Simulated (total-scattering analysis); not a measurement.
# Thermal motion in zinc-blende SiC

512 atoms of zinc-blende SiC were heated step by step at zero pressure. The method: classical molecular dynamics, Vashishta potential (Vashishta, Kalia, Nakano and Rino, J. Appl. Phys. 101, 103515 (2007)). On the left stands the X-ray G(r) at four temperatures, each an average over 3.1 ps, on the right the mean square displacement along one direction. The run at 2800 K is left out, neither a sound crystal nor a full liquid.

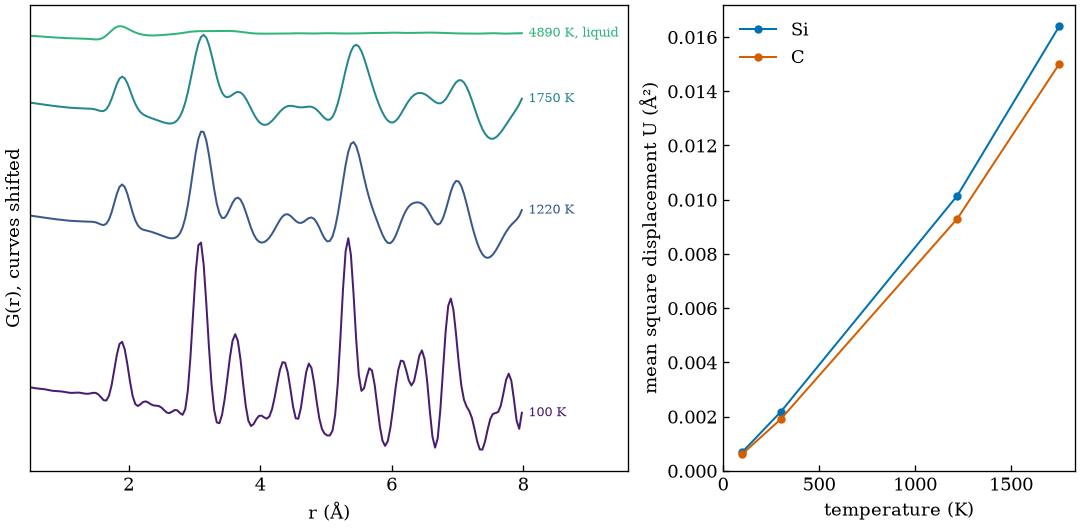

The peaks of G(r) are the distances between atoms; small ripples between them can come from the limited range of Q. Heating makes them wider and lower, since every atom swings further: U of Si grows from 0.0022 Å² at 300 K to 0.016 Å² at 1750 K. Over that range T rises 5.8-fold and U between 7.6-fold (Si) and 7.9-fold (C), more than in proportion, since the vibrations aren't quite harmonic. The motion is classical, so U goes to zero with the temperature; real atoms keep their zero-point motion. The crystal still holds at 1750 K, and the run at 4890 K is liquid. A periodic crystal has no surface where melting could begin and overheats, so these runs only say that the potential's melting point lies below 4890 K.

Unless a measurement is named, the values are calculated.

Cost of the run (LAMMPS, dynamics of 92006 steps in all, SiC, 512 atoms): 3.1 min of wall time on 1 thread of Arm Neoverse V2, shared host.
